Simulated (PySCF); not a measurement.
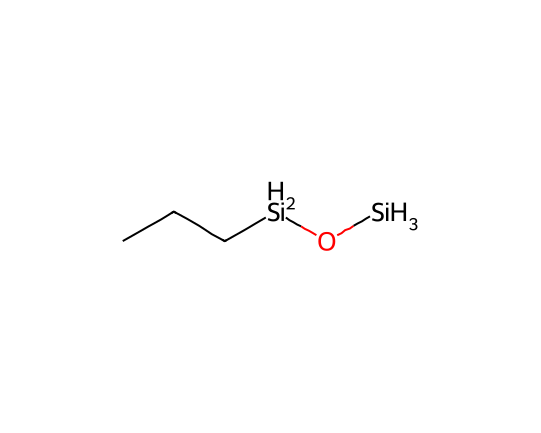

The computed structure is the end point of a PBE0-D3(BJ)/def2-SVP optimisation. No frequency run is at hand to confirm it as a minimum. Level of theory: CAM-B3LYP/def2-SVPD, gas phase (PySCF 2.14.0). Excitations: vertical, linear response.

Predict the main results.

The species is C₃H₁₂OSi₂ (`CCC[SiH2]O[SiH3]`).
- dipole moment: 0.70 D
- HOMO energy (Kohn–Sham orbital): −9.63 eV
- LUMO energy (Kohn–Sham orbital): 0.88 eV
- HOMO–LUMO gap: 10.51 eV
- mean static polarisability: 94.3 bohr³
- lowest vertical singlet excitation: 7.29 eV
- its oscillator strength: 0.001
- brightest of the 10 lowest singlets: 8.61 eV
- its oscillator strength: 0.20

The TDDFT CAM-B3LYP/def2-SVPD run behind this (18 atoms in its input) took 4.1 min of wall time on one thread of Arm Neoverse V2, with a peak memory of 1.3 GiB. The host was shared with other jobs, which can slow a run.
